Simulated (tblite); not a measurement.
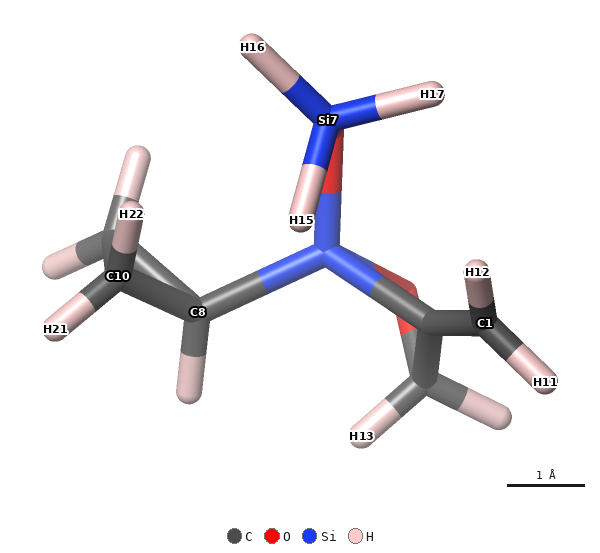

The starting structure (stick view, seen at a tilt; atoms are numbered from 1 in the order of the input).

Run report: C6H12O2Si2, geometry relaxation (part 1 of 4)

The run: geometry relaxation of C6H12O2Si2. Method and program: GFN2-xTB geometry optimisation, gas phase (tblite 0.8.0).

It belongs to a series of runs on one base structure; here: H on Si replaced by cPr.

Output:
```
step      E/eV     max force
  0    -831.24874    3.117
  1    -831.70096    1.609
  2    -831.91972    1.029
  3    -832.02881    1.258
  4    -832.10424    0.599
  5    -832.17298    0.672
  6    -832.24274    0.722
  7    -832.31109    0.595
  8    -832.38398    0.578
  9    -832.43475    0.524
 10    -832.47338    0.507
 11    -832.50785    0.485
 12    -832.55095    0.519
 13    -832.60386    0.646
 14    -832.65684    0.587
 15    -832.69945    0.487
 16    -832.73606    0.457
 17    -832.77276    0.570
 18    -832.80643    0.450
 19    -832.83118    0.368
 20    -832.84736    0.258
 21    -832.86013    0.261
 22    -832.87461    0.288
 23    -832.88940    0.264
 24    -832.90219    0.213
 25    -832.91192    0.202
 26    -832.92021    0.233
 27    -832.92928    0.260
 28    -832.94139    0.289
 29    -832.96190    0.284
 30    -832.97879    0.352
 31    -832.99755    0.331
 32    -833.01231    0.264
 33    -833.02526    0.266
 34    -833.03628    0.258
 35    -833.04632    0.326
 36    -833.05666    0.262
 37    -833.06551    0.157
 38    -833.07175    0.154
 39    -833.07828    0.192
 40    -833.08638    0.197
 41    -833.09386    0.181
 42    -833.10013    0.159
 43    -833.10496    0.149
 44    -833.10935    0.136
 45    -833.11390    0.159
 46    -833.11799    0.157
 47    -833.12071    0.166
 48    -833.12325    0.126
 49    -833.12540    0.099
 50    -833.12728    0.105
 51    -833.12926    0.107
 52    -833.13116    0.094
 53    -833.13308    0.095
 54    -833.13510    0.100
 55    -833.13715    0.105
 56    -833.13893    0.089
 57    -833.14053    0.111
 58    -833.14227    0.097
 59    -833.14445    0.106
 60    -833.14689    0.166
 61    -833.14940    0.134
 62    -833.15173    0.138
 63    -833.15448    0.129
 64    -833.15804    0.164
 65    -833.16220    0.151
 66    -833.16542    0.113
 67    -833.16748    0.101
 68    -833.16878    0.159
 69    -833.17038    0.081
 70    -833.17253    0.086
 71    -833.17447    0.146
 72    -833.17661    0.114
 73    -833.17867    0.104
 74    -833.18056    0.098
 75    -833.18221    0.094
 76    -833.18348    0.089
 77    -833.18440    0.069
 78    -833.18518    0.064
 79    -833.18596    0.070
 80    -833.18674    0.083
 81    -833.18732    0.050
 82    -833.18772    0.041
 83    -833.18811    0.049
 84    -833.18879    0.091
 85    -833.18970    0.104
 86    -833.19052    0.071
 87    -833.19101    0.042
 88    -833.19134    0.040
 89    -833.19170    0.064
 90    -833.19220    0.073
 91    -833.19273    0.053
 92    -833.19311    0.032
 93    -833.19333    0.031
 94    -833.19351    0.029
 95    -833.19374    0.041
 96    -833.19401    0.045
 97    -833.19427    0.044
 98    -833.19447    0.039
 99    -833.19462    0.026
100    -833.19476    0.023
101    -833.19489    0.020
102    -833.19498    0.022
103    -833.19503    0.019
104    -833.19508    0.017
105    -833.19514    0.019
106    -833.19524    0.028
107    -833.19542    0.038
108    -833.19567    0.044
109    -833.19594    0.032
110    -833.19614    0.025
111    -833.19627    0.029
112    -833.19638    0.031
113    -833.19654    0.037
114    -833.19677    0.041
115    -833.19706    0.043
116    -833.19732    0.039
117    -833.19751    0.032
118    -833.19767    0.030
119    -833.19781    0.026
120    -833.19794    0.021
121    -833.19804    0.021
122    -833.19814    0.020
123    -833.19824    0.026
124    -833.19837    0.026
125    -833.19851    0.025
126    -833.19865    0.028
127    -833.19879    0.027
128    -833.19893    0.028
129    -833.19910    0.029
130    -833.19932    0.036
131    -833.19961    0.044
132    -833.19991    0.044
133    -833.20019    0.042
134    -833.20051    0.051
135    -833.20084    0.048
136    -833.20111    0.042
137    -833.20130    0.034
138    -833.20144    0.023
139    -833.20156    0.024
140    -833.20168    0.020
141    -833.20177    0.020
142    -833.20185    0.016
143    -833.20192    0.023
144    -833.20200    0.023
145    -833.20208    0.023
146    -833.20215    0.023
147    -833.20223    0.023
148    -833.20232    0.018
149    -833.20239    0.020
150    -833.20244    0.016
151    -833.20248    0.015
152    -833.20251    0.014
153    -833.20255    0.013
154    -833.20258    0.014
155    -833.20261    0.013
156    -833.20264    0.016
157    -833.20267    0.013
158    -833.20269    0.010
```

Trajectory as extended XYZ (Å, eV, eV/Å), 37 of the 159 frames kept, from step=0 to step=158:
```
22
Properties=species:S:1:pos:R:3:forces:R:3 step=0 energy=-831.24874
C    -2.7796   -0.0951   -0.0858   -1.6330  -1.1650  -0.1490
C    -1.7067   -0.6595    0.3886    1.0490   0.0110  -1.7820
C    -1.2559   -1.9985    0.9120   -3.1100  -0.0060  -0.2030
O    -0.4607   -1.4412    1.9142    1.9740  -0.5460   0.2400
Si    0.0451   -0.2759    0.8073   -0.4280   2.1990   1.7580
O     0.1832    1.3146    1.3623   -0.3610  -0.4050  -2.0260
Si   -0.4643    2.3424    0.1489    0.2330  -0.1440   1.0270
C     1.3295   -0.8091   -0.4211    0.9630  -0.8630   0.3830
C     2.7062   -0.2281   -0.0961   -0.1880   0.6780   0.2540
C     1.9608    0.1583   -1.3581    1.5950   0.3180  -0.1120
H    -3.6801   -0.7180   -0.1686    0.0630   0.4270   0.0120
H    -2.8783    0.9225   -0.4008    0.1280   0.0770   0.0870
H    -0.7235   -2.5156    0.1053   -0.1470  -0.3350   0.5380
H    -2.1320   -2.5677    1.2878    0.8580  -0.1890   0.1970
H    -0.6615    1.5663   -1.0696    0.0090   0.1570  -0.1640
H     0.4331    3.4471   -0.1760    0.1930  -0.1680   0.3220
H    -1.7685    2.7946    0.6389    0.2370   0.0460   0.1050
H     1.3788   -1.8986   -0.6863   -0.1930   1.1550   0.0300
H     3.5923   -0.8595   -0.1457   -0.3490   0.1970  -0.0250
H     2.7445    0.5453    0.7143    0.0380  -0.8960  -0.8780
H     2.4315   -0.2317   -2.2823   -0.6570   0.3210   0.5420
H     1.6956    1.2267   -1.3901   -0.2730  -0.8680  -0.1580
22
Properties=species:S:1:pos:R:3:forces:R:3 step=4 energy=-832.10424
C    -2.8237   -0.1333   -0.0967   -0.1570  -0.1020  -0.2050
C    -1.6756   -0.6590    0.2611    0.0000  -0.3560   0.1550
C    -1.3431   -1.9723    0.8934    0.2320  -0.2700   0.1500
O    -0.3694   -1.4878    1.8697   -0.2840  -0.1660  -0.3160
Si    0.0319   -0.2336    0.8703    0.1410   0.1250  -0.5470
O     0.1812    1.3374    1.2610    0.1990  -0.1300   0.0660
Si   -0.4644    2.3615    0.1646   -0.1730   0.2910  -0.4270
C     1.3653   -0.7912   -0.3635    0.0490   0.1630  -0.0260
C     2.7260   -0.2188   -0.0921    0.1530   0.0340   0.1490
C     2.0345    0.1676   -1.3336   -0.3350  -0.1220   0.0010
H    -3.7256   -0.7184   -0.1681   -0.1410   0.0050   0.0840
H    -2.8751    0.9000   -0.3923   -0.1430  -0.0480  -0.1090
H    -0.7648   -2.5414    0.1683   -0.2210  -0.4720  -0.0260
H    -2.1143   -2.6003    1.3333    0.0440   0.2390   0.2830
H    -0.6600    1.5958   -1.0705   -0.0530   0.2730  -0.1100
H     0.4556    3.4308   -0.1387    0.3480   0.1270   0.2480
H    -1.7522    2.8016    0.6570   -0.0840   0.1520   0.2200
H     1.3646   -1.8344   -0.6869   -0.1130   0.2820   0.1240
H     3.5797   -0.8501   -0.1458    0.4890  -0.3460   0.0090
H     2.7529    0.5124    0.6839    0.2500   0.3160   0.3420
H     2.3988   -0.2214   -2.2701   -0.0520  -0.1420  -0.0530
H     1.6673    1.1742   -1.4050   -0.1510   0.1480  -0.0160
22
Properties=species:S:1:pos:R:3:forces:R:3 step=9 energy=-832.43475
C    -2.8574   -0.2054   -0.1490    0.0700  -0.0440   0.1750
C    -1.7044   -0.7496    0.2019   -0.1590   0.0620  -0.0860
C    -1.3534   -2.0401    0.8886    0.0330   0.0020   0.0840
O    -0.3332   -1.5150    1.7567    0.0130   0.0710   0.0390
Si    0.0018   -0.2052    0.7756   -0.0890  -0.2580  -0.0360
O     0.1968    1.3612    1.1525   -0.3150  -0.0740  -0.0350
Si   -0.4783    2.4566    0.1209    0.1330   0.0720   0.0810
C     1.4225   -0.7347   -0.3175   -0.1680  -0.1390   0.0190
C     2.8071   -0.1969   -0.0695   -0.1280   0.0500  -0.1760
C     2.0473    0.1790   -1.3128    0.2950   0.1360   0.0360
H    -3.8021   -0.7264   -0.1394    0.0200  -0.1740   0.0020
H    -2.9169    0.8390   -0.4280    0.0800  -0.1980  -0.1210
H    -0.8780   -2.7444    0.1937   -0.2050  -0.0070   0.1290
H    -2.1133   -2.5499    1.4772   -0.0660   0.0960   0.0270
H    -0.6886    1.7174   -1.1385   -0.0930   0.4410   0.0310
H     0.5806    3.4560   -0.0192   -0.1340  -0.0370   0.0950
H    -1.7494    2.8611    0.7378    0.2490   0.0790  -0.1090
H     1.3249   -1.7527   -0.6515    0.2240  -0.3770   0.0350
H     3.6530   -0.8867   -0.1351   -0.3330   0.4040  -0.0190
H     2.8634    0.5459    0.7238    0.2040  -0.2010  -0.3000
H     2.3499   -0.2560   -2.2551    0.0890   0.0370   0.0370
H     1.6173    1.1661   -1.4142    0.2810   0.0580   0.0930
22
Properties=species:S:1:pos:R:3:forces:R:3 step=13 energy=-832.60386
C    -2.8858   -0.2598   -0.1431   -0.1430  -0.0770  -0.1290
C    -1.7330   -0.8104    0.1744    0.1500  -0.1300  -0.0100
C    -1.3710   -2.0734    0.9109   -0.2800   0.0550   0.1200
O    -0.3203   -1.5177    1.7213   -0.0670  -0.2310  -0.0340
Si   -0.0327   -0.2340    0.7047    0.1610   0.0000   0.0210
O     0.1186    1.3309    1.0938   -0.0990  -0.0980   0.0700
Si   -0.4562    2.5176    0.1230    0.0140  -0.1050   0.0510
C     1.4324   -0.7427   -0.3261    0.1090  -0.0240  -0.1870
C     2.8074   -0.1769   -0.0849    0.1230  -0.1340   0.2410
C     2.0832    0.1981   -1.3107   -0.4520  -0.2460  -0.1950
H    -3.8317   -0.7779   -0.1178   -0.0150  -0.1070   0.0680
H    -2.9210    0.7617   -0.4873   -0.0080  -0.0350  -0.0720
H    -0.9860   -2.8572    0.2362   -0.0190   0.2600   0.3160
H    -2.1335   -2.4911    1.5641   -0.0850  -0.0430   0.0280
H    -0.7311    1.9070   -1.1797    0.0020   0.2390  -0.0940
H     0.6282    3.4779    0.0707    0.0880   0.1010   0.0450
H    -1.6929    2.9268    0.7573   -0.1290   0.2330   0.0620
H     1.3742   -1.7939   -0.6181    0.2670   0.2600  -0.0190
H     3.6416   -0.8371   -0.1459    0.3840  -0.4710  -0.2200
H     2.9708    0.5430    0.6908   -0.2970   0.3540   0.1940
H     2.3577   -0.2619   -2.2423    0.2380   0.1390  -0.2250
H     1.6707    1.1904   -1.3919    0.0590   0.0620  -0.0320
22
Properties=species:S:1:pos:R:3:forces:R:3 step=18 energy=-832.80643
C    -2.9336   -0.3783   -0.1889    0.1080  -0.0050  -0.0380
C    -1.7745   -0.9205    0.1319   -0.0660   0.1670   0.0890
C    -1.4690   -2.1104    0.9832    0.2020  -0.0410   0.1570
O    -0.3113   -1.5838    1.6482   -0.0830   0.0810   0.2160
Si   -0.0579   -0.3041    0.6106    0.0850  -0.1340  -0.0670
O    -0.0274    1.2706    0.9992   -0.0070   0.0170  -0.0940
Si   -0.4310    2.6061    0.1464   -0.2160   0.1590  -0.0630
C     1.4928   -0.7440   -0.3372    0.0730   0.0060   0.0010
C     2.8698   -0.1726   -0.0936   -0.0050   0.0620  -0.2000
C     2.1063    0.1858   -1.3335    0.4220   0.1400   0.0720
H    -3.8790   -0.8823   -0.0605   -0.0090  -0.0070   0.0010
H    -2.9496    0.6149   -0.6041   -0.1380  -0.0120  -0.1680
H    -1.1643   -2.9782    0.4018    0.0040  -0.1580  -0.0650
H    -2.2079   -2.4094    1.7210   -0.1630   0.0670   0.0550
H    -0.7814    2.2823   -1.2590    0.2070   0.0360   0.3070
H     0.7196    3.5133    0.2331   -0.0770  -0.2020   0.0170
H    -1.6343    3.1054    0.8122    0.0670   0.0550   0.0210
H     1.5234   -1.7935   -0.5960   -0.0210  -0.1000  -0.1810
H     3.6965   -0.8693   -0.2120   -0.1300   0.2290   0.1840
H     3.0222    0.5974    0.6591   -0.1100  -0.2790  -0.1850
H     2.4321   -0.2160   -2.2823    0.0120   0.0510   0.0150
H     1.7481    1.2058   -1.3802   -0.1560  -0.1300  -0.0760
22
Properties=species:S:1:pos:R:3:forces:R:3 step=22 energy=-832.87461
C    -2.9369   -0.4084   -0.2117   -0.0620  -0.0010   0.0500
C    -1.7828   -0.9334    0.1505    0.0890  -0.1060  -0.0640
C    -1.4853   -2.1189    1.0295   -0.1000   0.1240  -0.0470
O    -0.3240   -1.5825    1.6781    0.0280   0.0950  -0.0400
Si   -0.0450   -0.3389    0.5855   -0.0220   0.0700   0.0300
O    -0.0759    1.2497    0.9542    0.0480  -0.0480  -0.1300
Si   -0.4501    2.6372    0.1681    0.0780  -0.0930   0.1740
C     1.5230   -0.7569   -0.3634   -0.0730  -0.0470  -0.1690
C     2.8881   -0.1701   -0.1174   -0.0780  -0.0240   0.0970
C     2.1540    0.1964   -1.3490   -0.2580  -0.0930  -0.0870
H    -3.8800   -0.9120   -0.0442    0.0470   0.0170  -0.0440
H    -2.9834    0.5675   -0.6722    0.0010  -0.1350  -0.0830
H    -1.2053   -3.0107    0.4512   -0.0440   0.1340   0.1790
H    -2.2564   -2.3754    1.7618    0.1320   0.0480  -0.0280
H    -0.7557    2.3869   -1.2368    0.0230  -0.0850  -0.0870
H     0.7297    3.4876    0.2769    0.0770  -0.0410   0.0700
H    -1.6214    3.1761    0.8363   -0.0920   0.0400   0.1290
H     1.5722   -1.8065   -0.6338   -0.0620   0.0110  -0.1510
H     3.7106   -0.8576   -0.2034    0.2010   0.0050   0.0760
H     2.9977    0.5840    0.6358    0.0620   0.1190   0.2230
H     2.4731   -0.1871   -2.3037    0.0690  -0.0420  -0.0540
H     1.7436    1.1924   -1.3932   -0.0650   0.0520  -0.0430
22
Properties=species:S:1:pos:R:3:forces:R:3 step=26 energy=-832.92021
C    -2.9461   -0.4465   -0.2242    0.0500  -0.0740  -0.1240
C    -1.7849   -0.9637    0.1319   -0.0860   0.0480  -0.0350
C    -1.5096   -2.1025    1.0665    0.0850   0.0540   0.0430
O    -0.3274   -1.5654    1.6824    0.0070   0.0580  -0.0540
Si   -0.0399   -0.3653    0.5501   -0.0680  -0.0340  -0.1970
O    -0.1058    1.2245    0.8796    0.0810  -0.0420   0.1400
Si   -0.4572    2.6649    0.2057    0.0110   0.0760  -0.0870
C     1.5334   -0.7732   -0.4086    0.0220  -0.0310   0.1150
C     2.8908   -0.1676   -0.1195   -0.0520   0.0420  -0.0330
C     2.1584    0.1937   -1.3719    0.0990   0.0410   0.0910
H    -3.8856   -0.9430   -0.0365   -0.0240  -0.0610   0.0590
H    -3.0122    0.4862   -0.7584    0.0740   0.0030  -0.0730
H    -1.2643   -3.0280    0.5429    0.1180  -0.0400  -0.0180
H    -2.2707   -2.3249    1.8110   -0.0410   0.1490   0.1420
H    -0.7281    2.4799   -1.2242   -0.0430  -0.0330   0.0460
H     0.7634    3.4513    0.3488    0.0550   0.0180   0.1020
H    -1.6153    3.2451    0.8913    0.1100  -0.1430   0.0180
H     1.5969   -1.8150   -0.7015   -0.0490  -0.0280  -0.0620
H     3.7530   -0.8266   -0.1766   -0.1910   0.1110  -0.0740
H     2.9988    0.5842    0.6521   -0.1790  -0.0720  -0.0740
H     2.5175   -0.1728   -2.3253   -0.0190   0.0100   0.1090
H     1.7247    1.1839   -1.4164    0.0410  -0.0520  -0.0330
22
Properties=species:S:1:pos:R:3:forces:R:3 step=31 energy=-832.99755
C    -2.9677   -0.5386   -0.3138   -0.0250  -0.0290   0.0230
C    -1.8082   -1.0168    0.0898    0.0870  -0.0480   0.0020
C    -1.5281   -2.0477    1.1448   -0.0190   0.0630  -0.0780
O    -0.3224   -1.4866    1.6599    0.1590   0.1290   0.0320
Si   -0.0568   -0.3971    0.4193    0.0170   0.1060   0.2930
O    -0.1146    1.1836    0.8010    0.0180  -0.0510  -0.0520
Si   -0.4204    2.6931    0.2594    0.1250  -0.1590   0.1350
C     1.5422   -0.8208   -0.4725   -0.0940   0.1430  -0.2830
C     2.8495   -0.1541   -0.1160   -0.0080  -0.0650   0.0270
C     2.1709    0.1974   -1.3860   -0.0720   0.0340  -0.1570
H    -3.8908   -1.0129   -0.0055   -0.0230   0.1200  -0.1640
H    -3.0207    0.3335   -0.9481   -0.0990  -0.1550  -0.0080
H    -1.2982   -3.0252    0.7185   -0.0810  -0.1160   0.0340
H    -2.2757   -2.1467    1.9325    0.0210   0.0370   0.0050
H    -0.7005    2.5938   -1.1694   -0.0370   0.0440  -0.0820
H     0.8336    3.3901    0.5183    0.0490   0.0820   0.0020
H    -1.5484    3.2648    0.9981    0.0590  -0.1450  -0.0080
H     1.6090   -1.8379   -0.8502    0.0730   0.0440   0.2150
H     3.7531   -0.7353   -0.1723    0.0840  -0.2030  -0.0040
H     2.8830    0.5732    0.6765   -0.2070   0.0580   0.0840
H     2.5958   -0.1530   -2.3127    0.0590  -0.0360  -0.0710
H     1.7049    1.1628   -1.4725   -0.0830   0.1480   0.0550
```

Run time: the GFN2-xTB geometry optimisation behind this (22 atoms in its input) needed 1.8 s of wall time on one thread of Arm Neoverse V1, with a peak memory of 0.18 GiB. The host was shared, so the time is rough.
